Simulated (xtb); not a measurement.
## Geometry relaxation of CuAsH4S (part 1 of 4)

CuAsH4S (Cu(AsH3)(SH)), SMILES [SH][Cu]<-[AsH3], computed with GFN2-xTB (xtb 6.7.1).

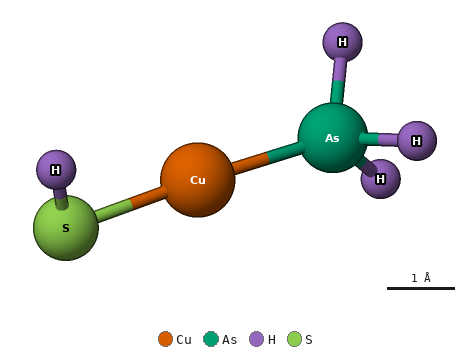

The structure as given in the input (ball-and-stick view, seen at a tilt). Sticks mark near contacts.

The input (input.xyz)
```
7
AsCuH4S
Cu     0.136340     0.028460    -0.984470
As     0.168170    -0.010620     1.287940
H     -0.883320     0.821450     2.046610
H      1.292810     0.471250     2.174900
H      0.074580    -1.248610     2.087730
S      0.216680     0.073200    -3.214360
H     -0.952570    -0.365570    -3.424790
```

Launch command:
```bash
xtb input.xyz --gfn 2 --ohess extreme --parallel 1 > input.out 2> xtb.err
```

Output
```
* xtb version 6.7.1
   ID    Z sym.   atoms
    1   29 Cu     1
    2   33 As     2
    3    1 H      3-5, 7
    4   16 S      6

           -------------------------------------------------
          |                Calculation Setup                |
           -------------------------------------------------

          program call               : xtb input.xyz --gfn 2 --ohess extreme --parallel 1
          coordinate file            : input.xyz
          omp threads                :                     1

           -------------------------------------------------
          |                 G F N 2 - x T B                 |
           -------------------------------------------------

      * Hamiltonian:
        H0-scaling (s, p, d)           1.850000    2.230000    2.230000
        zeta-weighting                 0.500000
      * Dispersion:
        s8                             2.700000
        a1                             0.520000
        a2                             5.000000
        s9                             5.000000
      * Repulsion:
        kExp                           1.500000    1.000000
        rExp                           1.000000
      * Coulomb:
        alpha                          2.000000
        third order                    shell-resolved
        anisotropic                    true
        a3                             3.000000
        a5                             4.000000
        cn-shift                       1.200000
        cn-exp                         4.000000
        max-rad                        5.000000

          ...................................................
          :                      SETUP                      :
          :.................................................:
          :  # basis functions                  34          :
          :  # atomic orbitals                  31          :
          :  # shells                           13          :
          :  # electrons                        26          :
          :  max. iterations                   250          :
          :  Hamiltonian                  GFN2-xTB          :
          :  restarted?                      false          :
          :  GBSA solvation                  false          :
          :  PC potential                    false          :
          :  electronic temp.          300.0000000     K    :
          :  accuracy                    1.0000000          :
          :  -> integral cutoff          0.2500000E+02      :
          :  -> integral neglect         0.1000000E-07      :
          :  -> SCF convergence          0.1000000E-05 Eh   :
          :  -> wf. convergence          0.1000000E-03 e    :
          :  Broyden damping             0.4000000          :
          :  net charge                          0          :
          :  unpaired electrons                  0          :
          ...................................................

 iter      E             dE          RMSdq      gap      omega  full diag
   1    -11.5552853 -0.115553E+02  0.770E+00    4.57       0.0  T
   2    -11.5727936 -0.175083E-01  0.496E+00    2.97       1.0  T
   3    -11.5747003 -0.190668E-02  0.160E+00    1.85       1.0  T
   4    -11.5751884 -0.488149E-03  0.876E-01    2.02       1.0  T
   5    -11.5752802 -0.917107E-04  0.542E-01    2.12       1.0  T
   6    -11.5753821 -0.101983E-03  0.170E-01    2.23       1.0  T
   7    -11.5754019 -0.197362E-04  0.723E-02    2.15       1.0  T
   8    -11.5754083 -0.647787E-05  0.242E-02    2.17       1.6  T
   9    -11.5754076  0.758814E-06  0.173E-02    2.17       2.2  T
  10    -11.5754085 -0.938008E-06  0.529E-03    2.17       7.1  T
  11    -11.5754086 -0.409705E-07  0.177E-03    2.17      21.4  T
  12    -11.5754086 -0.690891E-08  0.759E-04    2.17      49.8  T
  13    -11.5754086 -0.566994E-09  0.238E-04    2.17     159.0  T

   *** convergence criteria satisfied after 13 iterations ***

         #    Occupation            Energy/Eh            Energy/eV
      -------------------------------------------------------------
         1        2.0000           -0.6797586             -18.4972
       ...           ...                  ...                  ...
         7        2.0000           -0.3807382             -10.3604
         8        2.0000           -0.3791795             -10.3180
         9        2.0000           -0.3768044             -10.2534
        10        2.0000           -0.3668148              -9.9815
        11        2.0000           -0.3668112              -9.9814
        12        2.0000           -0.3598955              -9.7933
        13        2.0000           -0.3205377              -8.7223 (HOMO)
        14                         -0.2407641              -6.5515 (LUMO)
        15                         -0.2268924              -6.1741
        16                         -0.1070606              -2.9133
        17                         -0.0958417              -2.6080
        18                         -0.0852685              -2.3203
       ...                                ...                  ...
        31                          1.0180488              27.7025
      -------------------------------------------------------------
                  HL-Gap            0.0797737 Eh            2.1708 eV
             Fermi-level           -0.2806509 Eh           -7.6369 eV

 SCC (total)                   0 d,  0 h,  0 min,  0.013 sec
 SCC setup                      ...        0 min,  0.000 sec (  0.907%)
 Dispersion                     ...        0 min,  0.000 sec (  0.318%)
 classical contributions        ...        0 min,  0.000 sec (  0.144%)
 integral evaluation            ...        0 min,  0.002 sec ( 14.854%)
 iterations                     ...        0 min,  0.007 sec ( 55.464%)
 molecular gradient             ...        0 min,  0.004 sec ( 26.832%)
 printout                       ...        0 min,  0.000 sec (  1.271%)

         :::::::::::::::::::::::::::::::::::::::::::::::::::::
         ::                     SUMMARY                     ::
         :::::::::::::::::::::::::::::::::::::::::::::::::::::
         :: total energy             -11.537000863600 Eh    ::
         :: gradient norm              0.051161844964 Eh/a0 ::
         :: HOMO-LUMO gap              2.170752682456 eV    ::
         ::.................................................::
         :: SCC energy               -11.575408345547 Eh    ::
         :: -> isotropic ES            0.028219046370 Eh    ::
         :: -> anisotropic ES          0.002439428717 Eh    ::
         :: -> anisotropic XC         -0.003118728063 Eh    ::
         :: -> dispersion             -0.003769777066 Eh    ::
         :: repulsion energy           0.038407481946 Eh    ::
         :: add. restraining           0.000000000000 Eh    ::
         :: total charge               0.000000000000 e     ::
         :::::::::::::::::::::::::::::::::::::::::::::::::::::

      -----------------------------------------------------------
     |                   =====================                   |
     |                        A N C O P T                        |
     |                   =====================                   |
     |               Approximate Normal Coordinate               |
     |                Rational Function Optimizer                |
      -----------------------------------------------------------
      -----------------------------------------------------------
     |                   =====================                   |
     |                        A N C O P T                        |
     |                   =====================                   |
     |               Approximate Normal Coordinate               |
     |                Rational Function Optimizer                |
      -----------------------------------------------------------

          ...................................................
          :                      SETUP                      :
          :.................................................:
          :   optimization level           extreme          :
          :   max. optcycles                   200          :
          :   ANC micro-cycles                  20          :
          :   degrees of freedom                15          :
          :.................................................:
          :   RF solver                   davidson          :
          :   write xtbopt.log                true          :
          :   linear?                        false          :
          :   energy convergence         0.5000000E-07 Eh   :
          :   grad. convergence          0.5000000E-04 Eh/α :
          :   maxmium RF displ.          1.0000000          :
          :   Hlow (freq-cutoff)         0.1000000E-01      :
          :   Hmax (freq-cutoff)         5.0000000          :
          :   S6 in model hess.         20.0000000          :
          ...................................................

generating ANC from exact Hessian ...
Using Lindh-Hessian (1995)
 Shifting diagonal of input Hessian by    1.0560856645960039E-002
 Lowest  eigenvalues of input Hessian
    0.010000    0.010045    0.010179    0.000000    0.000000    0.000000
    0.000000    0.000000    0.000000    0.013412    0.014093    0.018403
    0.020840    0.022937    0.026486    0.063599    0.192285    0.377743
 Highest eigenvalues
    0.063599    0.192285    0.377743    0.428961    0.498033    1.055727

........................................................................
.............................. CYCLE    1 ..............................
........................................................................

 iter      E             dE          RMSdq      gap      omega  full diag
   1    -11.5754086 -0.115754E+02  0.792E-05    2.17       0.0  T
   2    -11.5754086 -0.169464E-11  0.580E-05    2.17     652.0  T
   3    -11.5754086 -0.913047E-12  0.408E-05    2.17     925.7  T
     SCC iter.                  ...        0 min,  0.002 sec
     gradient                   ...        0 min,  0.003 sec
 * total energy  :   -11.5370009 Eh     change       -0.2652634E-10 Eh
   gradient norm :     0.0511610 Eh/α   predicted     0.0000000E+00 (-100.00%)
   displ. norm   :     0.3318360 α      lambda       -0.6802892E-02
   maximum displ.:     0.2687953 α      in ANC's #8, #7, #4, ...

........................................................................
.............................. CYCLE    2 ..............................
........................................................................

 iter      E             dE          RMSdq      gap      omega  full diag
   1    -11.5768580 -0.115769E+02  0.106E+00    2.31       0.0  T
   2    -11.5769038 -0.458120E-04  0.624E-01    2.36       1.0  T
   3    -11.5769173 -0.134836E-04  0.132E-01    2.37       1.0  T
   4    -11.5769199 -0.261103E-05  0.859E-02    2.37       1.0  T
   5    -11.5769213 -0.143795E-05  0.390E-02    2.36       1.0  T
   6    -11.5769218 -0.462796E-06  0.160E-02    2.36       2.4  T
   7    -11.5769219 -0.496821E-07  0.381E-03    2.36       9.9  T
   8    -11.5769219 -0.256955E-08  0.139E-03    2.36      27.2  T
   9    -11.5769219 -0.450850E-09  0.722E-04    2.36      52.3  T
  10    -11.5769219 -0.257034E-09  0.227E-04    2.36     166.4  T
     SCC iter.                  ...        0 min,  0.005 sec
     gradient                   ...        0 min,  0.003 sec
 * total energy  :   -11.5402681 Eh     change       -0.3267238E-02 Eh
   gradient norm :     0.0213809 Eh/α   predicted    -0.3775994E-02 (  15.57%)
   displ. norm   :     0.1497185 α      lambda       -0.1637689E-02
   maximum displ.:     0.0947742 α      in ANC's #8, #7, #4, ...

........................................................................
.............................. CYCLE    3 ..............................
........................................................................

 iter      E             dE          RMSdq      gap      omega  full diag
   1    -11.5781125 -0.115781E+02  0.492E-01    2.55       0.0  T
   2    -11.5781338 -0.213278E-04  0.300E-01    2.55       1.0  T
   3    -11.5781376 -0.380611E-05  0.761E-02    2.53       1.0  T
   4    -11.5781383 -0.668984E-06  0.341E-02    2.54       1.1  T
   5    -11.5781384 -0.141859E-06  0.120E-02    2.54       3.2  T
   6    -11.5781384 -0.365291E-07  0.542E-03    2.54       7.0  T
   7    -11.5781385 -0.720676E-08  0.205E-03    2.54      18.4  T
   8    -11.5781385 -0.114978E-08  0.711E-04    2.54      53.2  T
   9    -11.5781385 -0.139918E-09  0.402E-04    2.54      94.1  T
     SCC iter.                  ...        0 min,  0.004 sec
     gradient                   ...        0 min,  0.003 sec
 * total energy  :   -11.5409315 Eh     change       -0.6634172E-03 Eh
   gradient norm :     0.0073457 Eh/α   predicted    -0.8371966E-03 (  26.19%)
   displ. norm   :     0.0593529 α      lambda       -0.2180143E-03
   maximum displ.:     0.0390644 α      in ANC's #7, #6, #11, ...

........................................................................
.............................. CYCLE    4 ..............................
........................................................................

 iter      E             dE          RMSdq      gap      omega  full diag
   1    -11.5773938 -0.115774E+02  0.194E-01    2.54       0.0  T
   2    -11.5773959 -0.213619E-05  0.123E-01    2.53       1.0  T
   3    -11.5773974 -0.151490E-05  0.425E-02    2.53       1.0  T
   4    -11.5773977 -0.300121E-06  0.273E-02    2.53       1.4  T
   5    -11.5773979 -0.187017E-06  0.104E-02    2.53       3.6  T
   6    -11.5773979 -0.259603E-07  0.320E-03    2.53      11.8  T
   7    -11.5773979 -0.199669E-08  0.128E-03    2.53      29.6  T
   8    -11.5773979 -0.425061E-09  0.523E-04    2.53      72.2  T
   9    -11.5773979 -0.675300E-10  0.306E-04    2.53     123.4  T
     SCC iter.                  ...        0 min,  0.004 sec
     gradient                   ...        0 min,  0.003 sec
 * total energy  :   -11.5410342 Eh     change       -0.1027182E-03 Eh
   gradient norm :     0.0027512 Eh/α   predicted    -0.1093917E-03 (   6.50%)
   displ. norm   :     0.0379125 α      lambda       -0.4698294E-04
   maximum displ.:     0.0213480 α      in ANC's #8, #7, #4, ...

........................................................................
.............................. CYCLE    5 ..............................
........................................................................

 iter      E             dE          RMSdq      gap      omega  full diag
   1    -11.5769784 -0.115770E+02  0.108E-01    2.51       0.0  T
   2    -11.5769789 -0.546801E-06  0.646E-02    2.51       1.0  T
   3    -11.5769791 -0.170635E-06  0.152E-02    2.52       2.5  T
   4    -11.5769791 -0.250051E-07  0.738E-03    2.51       5.1  T
   5    -11.5769791 -0.870315E-08  0.330E-03    2.51      11.4  T
   6    -11.5769791 -0.301197E-08  0.149E-03    2.51      25.3  T
   7    -11.5769791 -0.531982E-09  0.437E-04    2.51      86.5  T
   8    -11.5769791 -0.442384E-10  0.172E-04    2.51     220.0  T
     SCC iter.                  ...        0 min,  0.004 sec
     gradient                   ...        0 min,  0.004 sec
 * total energy  :   -11.5410477 Eh     change       -0.1350767E-04 Eh
   gradient norm :     0.0015585 Eh/α   predicted    -0.2352602E-04 (  74.17%)
   displ. norm   :     0.0235690 α      lambda       -0.1346337E-04
   maximum displ.:     0.0133019 α      in ANC's #8, #7, #4, ...

........................................................................
.............................. CYCLE    6 ..............................
........................................................................

 iter      E             dE          RMSdq      gap      omega  full diag
   1    -11.5769693 -0.115770E+02  0.720E-02    2.53       0.0  T
   2    -11.5769695 -0.182029E-06  0.444E-02    2.53       1.0  T
   3    -11.5769696 -0.113693E-06  0.137E-02    2.54       2.8  T
   4    -11.5769696 -0.226624E-07  0.667E-03    2.54       5.7  T
   5    -11.5769697 -0.109045E-07  0.321E-03    2.54      11.8  T
   6    -11.5769697 -0.309665E-08  0.119E-03    2.54      31.9  T
   7    -11.5769697 -0.237563E-09  0.283E-04    2.54     133.7  T
   8    -11.5769697 -0.208900E-10  0.110E-04    2.54     343.3  T
     SCC iter.                  ...        0 min,  0.004 sec
     gradient                   ...        0 min,  0.003 sec
 * total energy  :   -11.5410541 Eh     change       -0.6394613E-05 Eh
   gradient norm :     0.0005730 Eh/α   predicted    -0.6732527E-05 (   5.28%)
   displ. norm   :     0.0185497 α      lambda       -0.3517983E-05
   maximum displ.:     0.0145622 α      in ANC's #3, #9, #7, ...
```

Cost: the xtb run behind this (7 atoms in its input) took 0.53 s of wall time on one thread of Intel Xeon at 2.5 GHz (Skylake/Cascade Lake). The host was shared with other jobs, which can slow a run.
